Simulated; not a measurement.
## Single-point calculation of La₃In

La₃In (Pm-3m, 4 atoms in the cell), computed with DFT, r2SCAN, plane waves, PAW, no spin polarisation.

The structure was built on a prototype by a generator; it need not be a known phase. Some settings of this run were made unusual or wrong on purpose. Figures and captions count atoms from 1; the log counts them from 0 in places.

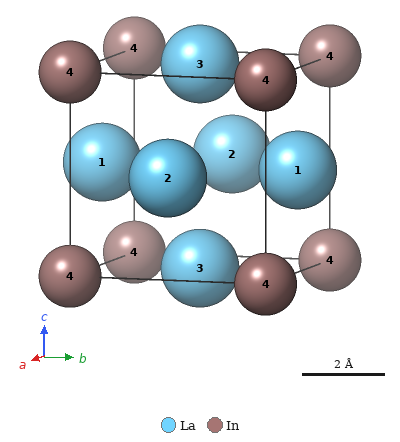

Fig. 1: The structure (spheres-only view of the cell of the calculation, set on other vectors, seen slightly off an axis; atoms are numbered from 1 in the order of the input).

## What the run reported

| quantity | value |
| --- | --- |
| outcome | converged |
| space group (tolerance 0.01 Å) | Pm-3m (221) |
| electrons treated | 46 |
| free energy | −24408.5930 eV |
| Fermi energy | 11.517 eV |
| gap on the k-point mesh | none (metallic) |
| pressure | 1.27 GPa |
| largest force (length of the vector) | under 0.001 eV/Å |
| hardware | 4 threads of Arm Neoverse V2, 24 GiB of memory available, shared host |
| wall time | 13 s (CPU time 49 s) |
| peak memory | 0.96 GiB |

A setting was made wrong on purpose: a smearing of electronvolts (`scf.occupations`). So wide a smearing fills empty bands and washes out gaps and moments. The run converged all the same; its numbers are those of the faulty input and shouldn't be used. Notes on the run: the k-point mesh lowers the symmetry that the run can use.

## Input
```yaml
crystal:
  lattice:
    - [5.0748746058, 0.0, 0.0]
    - [0.0, 7.1769564948, 0.0]
    - [0.0, 3.5884782474, 3.5884782474]
  atoms:
    - { symbol: La, position: [0.5, 0.0, 0.5] }
    - { symbol: La, position: [0.0, 0.5, 0.0] }
    - { symbol: La, position: [0.5, 0.5, 0.5] }
    - { symbol: In, position: [0.0, 0.0, 0.0] }
basis:
  ecutwfc: 500
kpoints:
  mp_grid: { grid: [7, 5, 10] }
hamiltonian:
  xc: r2scan
scf:
  occupations: { method: gaussian, width: 1.0 }
  max_iter: 50
output:
  forces: true
  eigenvalues: true
  stress: true
```

Launched with:
```bash
dft run input.yaml --threads 4 --pin off --max-ram 10240MiB --backend cpu --events-out ev --progress --plain --runs-dir out
```

## What the program printed
```
Warning: crystal.symmetry: narrowed to the stabiliser of the k-point mesh — unitary ops 48 → 16; excluded 32 operations that carry a point of the 7×5×10 mesh (shift [0, 0, 0]) off the mesh (the run samples exactly the mesh kpoints.mp_grid names, as under crystal.symmetry.detect: false, and its converged state has the mesh's symmetry, not the crystal's; ε∞, the Born charges and the force constants of a linear response (`dielectric:` by the response, `phonons.method: dfpt`) are averaged over those of the crystal's operations that the state keeps within a tolerance, where `mesh_tensors`, `unaveraged_element` or `gamma_mean_max_change_ev_ang2` stands beside them; a row that `dielectric.field_direction` solves alone is averaged likewise, with nothing beside; a Γ-centred mesh of equal divisions is mapped onto itself by every operation and keeps the whole group, as does a half-shifted one under kpoints.further_shifts: images)
band count auto-derived: 32 (N_el = 46.0; filled up to band 23; 28 by the electrons, moments and atoms)
Engine: dft, aarch64-unknown-linux-gnu
Pseudopotentials: kind: paw
Pseudopotential: La, paw, valence charge 11, recommended cutoff 500 eV (meta_gga), La.paw
Pseudopotential: In, paw, valence charge 13, recommended cutoff 500 eV (meta_gga), In.paw
Functional definition: r2SCAN
  parameter k0 = 0.174
  parameter k1 = 0.065
  parameter a1 = 4.9479
  exchange = r2scan_x(k0 = k0, k1 = k1, a1 = a1)
  correlation = r2scan_c
Crystal: 4 atoms, lattice volume = 130.700 Å³
Basis set: ecut = 500 eV, 3287 PW (Γ), exchange–correlation on 160×216×160 points (64 copies of the dense FFT grid, shifted against one another)
Bands: 32, of which v1, the nominal top of the filled ones, is band 23 counted from 1 (22 counted from 0)
Symmetry: 16 space group operations
k-points: 48 of 350
Non-local potential: La, projectors of the file, l = 0: 3, l = 1: 2, l = 2: 2, l = 3: 3
Non-local potential: In, projectors of the file, l = 0: 2, l = 1: 2, l = 2: 2, l = 3: 2
PAW form: soft (Blöchl's): semilocal exchange-correlation on the pseudo side does not see the compensation charge
PAW frozen core: La, regenerated for the run's functional (the file was generated under x = pbe(κ = 0.804, μ = 0.2195149727645171), c = pbe(β = 0.06672455060314922))
PAW frozen core: In, regenerated for the run's functional (the file was generated under x = pbe(κ = 0.804, μ = 0.2195149727645171), c = pbe(β = 0.06672455060314922))
PAW one-centre angular grid: La, 974 points (default); XC on 160 Gauss nodes
PAW one-centre angular grid: In, 590 points (default); XC on 289 of its mesh's 2783 points in the sphere
Initial density: superposition of atomic densities (neutral atoms: chi_scale 0, normalization atom), corrected by the library's trained network
Initial wavefunctions: pseudopotential atomic-orbital guess
Functional: x = r2scan, c = r2scan; τ floored in thin density (d = 2e-4 eV/Å³)
SCF iter   1: F=—  HF=-24408.371287 eV  |F-HF|=—  |Δ(HF+E_count)|=         —  Δρ=6.77e-3  dr2=6.94e-2  dr2_τ=1.58e-2  ethr=1.77e-3  ⟨swp⟩=4.2  Hψ=14400  notcnv=0
automatic band count: the SCF goes on with 41 bands, as 32 were too few: the levels above may hold too much charge
preconditioner: auto → Kerker (q_TF=auto, 2.292 Å⁻¹)  [metal: Δε(μ)=0.025 eV  Ē_g=14.010 eV  σ=1.000 eV  W_gap=0.01  n_scr=26 (ndim 8)  ℏωp=20.5 eV  f_vac=0.000  D(μ)=4.75/eV (n_scr^D=32)]
SCF iter   2: F=—  HF=-24408.591712 eV  |F-HF|=—  |Δ(HF+E_count)|=   2.20e-1  Δρ=3.41e-3  dr2=2.38e-2  dr2_τ=4.00e-4  ethr=1.51e-4  ⟨swp⟩=2.0  Hψ=3551  notcnv=0
SCF iter   3: F=—  HF=-24408.592208 eV  |F-HF|=—  |Δ(HF+E_count)|=   4.96e-4  Δρ=1.21e-3  dr2=3.95e-3  dr2_τ=7.95e-5  ethr=5.18e-5  ⟨swp⟩=2.3  Hψ=2833  notcnv=0
SCF iter   4: F=—  HF=-24408.592799 eV  |F-HF|=—  |Δ(HF+E_count)|=   5.90e-4  Δρ=3.89e-4  dr2=3.93e-4  dr2_τ=6.45e-6  ethr=8.59e-6  ⟨swp⟩=3.0  Hψ=3650  notcnv=0
SCF iter   5: F=—  HF=-24408.592927 eV  |F-HF|=—  |Δ(HF+E_count)|=   1.28e-4  Δρ=1.04e-4  dr2=2.14e-5  dr2_τ=3.56e-7  ethr=8.55e-7  ⟨swp⟩=2.6  Hψ=3115  notcnv=0
SCF iter   6: F=—  HF=-24408.592975 eV  |F-HF|=—  |Δ(HF+E_count)|=   4.81e-5  Δρ=3.96e-5  dr2=3.40e-6  dr2_τ=2.43e-8  ethr=4.66e-8  ⟨swp⟩=3.2  Hψ=4162  notcnv=0
SCF iter   7: F=—  HF=-24408.592975 eV  |F-HF|=—  |Δ(HF+E_count)|=   5.63e-7  Δρ=1.83e-5  dr2=8.89e-7  dr2_τ=6.18e-9  ethr=7.38e-9  ⟨swp⟩=2.5  Hψ=3296  notcnv=0
SCF iter   8: F=—  HF=-24408.592975 eV  |F-HF|=—  |Δ(HF+E_count)|=   1.12e-7  Δρ=7.28e-6  dr2=1.54e-7  dr2_τ=6.79e-10  ethr=1.93e-9  ⟨swp⟩=2.3  Hψ=2893  notcnv=0
SCF iter   9: F=-24408.592975 eV  HF=-24408.592975 eV  |F-HF|=2.25e-9  |Δ(HF+E_count)|=   5.48e-9  Δρ=2.25e-6  dr2=1.26e-8  dr2_τ=8.29e-11  ethr=2.17e-10  ⟨swp⟩=5.6  Hψ=6484  notcnv=0
the search or the solves at the SCF's close seem to have found levels that the self-consistency loop had missed (the run counts 1). By its estimate they hold 2.54e-6 electrons. The energies and the density leave them out; if the run goes on with those levels, later outputs use occupations computed again with them
SCF 1 converged in 9 iterations: F = -24408.592975 eV  dr2 = 1.26e-8
  greatest PAW one-centre occupation: 0.979 electrons in one spin orbital (limit 2), on the In atom at site 3 (counted from 0), in its partial waves of l = 2
```

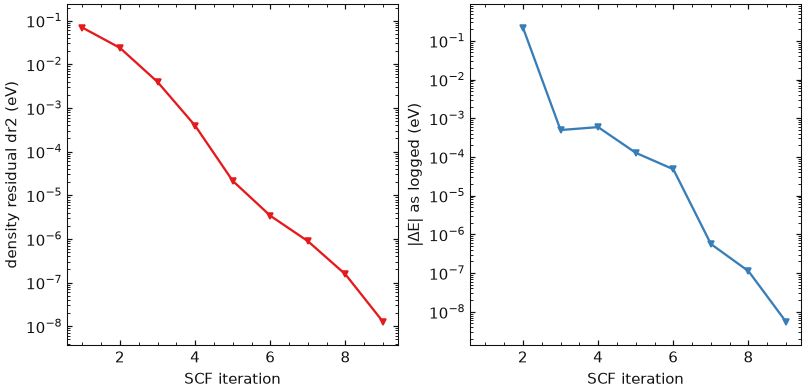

Fig. 2: Convergence of the self-consistent field: density residual dr2 and size of the energy change against the SCF iteration. The residual falls at every step.

```
SCF converged after 9 iterations
Free energy (F): -24408.592975 eV
Harris-Foulkes:  -24408.592975 eV  (|F-HF|=2.25e-9)
Internal energy: -24406.151510 eV  (E = F + TS)
E sigma→0 (E₀):  -24407.372243 eV
Entropy (-TS):   -2.441465 eV (-610.366 meV/atom)
Fermi energy:    11.516561 eV
--- Per-component energies (eV) ---
  E_band       = -144.182743
  E_kinetic    = 823.688250
  E_local      = -2109.363797  (includes V_loc(G=0)·N_el)
  E_nonlocal   = 648.151125
  E_hartree    = 774.308474
  E_xc         = -597.817766
  E_vxc        = -589.309265  (∫ρ·V_xc dr)
  E_paw        = -20495.741620  (= ΣΔE_a)
  E_vpaw       = -498.521757  (= ΣTr[D̂ρ^β])
  E_aug_tail   = 0.000008  (compensation charges beyond the density's cutoff)
  E_vtau       = 32.554565  (kinetic-family band-sum trace: ∫τ·v_τ [+ j·A + Jᵃ·Aᵃ] dr)
  E_ewald      = -3450.547267
  E_core_change = 1.171083  (= ΣΔE_core)
  E_smearing   = -2.441465  (= −TS)
  E_closure    = -0.000000  (closes the sum)
  Σ components = -24408.592975   (vs F -24408.592975, Δ=0.00e0)
--- Forces (eV/Å), atoms counted from 1 ---
  atom   1  La    -0.00000000     0.00000000     0.00000000
  atom   2  La     0.00000000     0.00000000     0.00000000
  atom   3  La     0.00000000     0.00000000     0.00000000
  atom   4  In     0.00000000     0.00000000     0.00000000
  max |Σ_I F_I| component: 5.52e-30 eV/Å
--- Stress (GPa, compression-positive) ---
        1.268224       0.000000       0.000000
        0.000000       1.268250       0.000000
        0.000000       0.000000       1.268250
  P = ⅓ Tr σ = 1.2682 GPa (12.682 kbar)
--- Band table (eV; the first three rows and the last of 48) ---
  k-point 0: bands = ["-22.4329", "-22.0888", "-22.0887", "-6.3185", "-6.3185", "-6.3185", "-5.4217", "-5.4216", "-5.4216", "-4.9836", "-4.9836", "-4.9835", "-2.8487", "-2.8487", "-2.8487", "-2.8380", "-2.8380", "5.2996", "8.7017", "10.6576", "10.6576", "10.6576", "10.6626", "10.6626", "12.3507", "12.3507", "12.3507", "13.3515", "13.7917", "13.7917", "13.7917", "13.8840", "13.8840", "13.8841", "14.0749", "14.0749", "14.0750", "14.2400", "14.2401", "14.2401", "14.3104"]
  k-point 1: bands = ["-22.4184", "-22.0999", "-22.0924", "-6.3178", "-6.2846", "-6.2373", "-5.4714", "-5.4390", "-5.4040", "-5.0885", "-5.0139", "-4.9874", "-2.8451", "-2.8446", "-2.8435", "-2.8347", "-2.8316", "5.4535", "8.8997", "10.5625", "10.6180", "10.6394", "10.7626", "10.8055", "12.1025", "12.2395", "12.5293", "13.3025", "13.7441", "13.7533", "13.7971", "13.8752", "13.8770", "13.8773", "14.0533", "14.0601", "14.0608", "14.2294", "14.2376", "14.2441", "14.2726"]
  k-point 2: bands = ["-22.3784", "-22.1288", "-22.1040", "-6.3121", "-6.1864", "-6.0293", "-5.6352", "-5.4838", "-5.3460", "-5.3115", "-5.1028", "-4.9967", "-2.8380", "-2.8358", "-2.8344", "-2.8266", "-2.8162", "5.8498", "9.4158", "10.2282", "10.3838", "10.5101", "11.0562", "11.2242", "11.9052", "12.4027", "12.8189", "13.3877", "13.5048", "13.6287", "13.8039", "13.8454", "13.8553", "13.8715", "13.9951", "14.0274", "14.0277", "14.1503", "14.1536", "14.2375", "14.2411"]
  k-point 47: bands = ["-22.2278", "-22.2028", "-22.1785", "-6.3729", "-6.2066", "-5.7936", "-5.7931", "-5.6026", "-5.4183", "-5.3838", "-5.0393", "-4.9992", "-2.8411", "-2.8185", "-2.8150", "-2.8133", "-2.8090", "6.4765", "9.9906", "10.0198", "10.2514", "11.2816", "11.5756", "11.7219", "12.2770", "12.7149", "12.7565", "13.2206", "13.5226", "13.5589", "13.6373", "13.6906", "13.7381", "13.9140", "13.9363", "13.9577", "13.9806", "14.1480", "14.1496", "14.2170", "14.2188"]
```
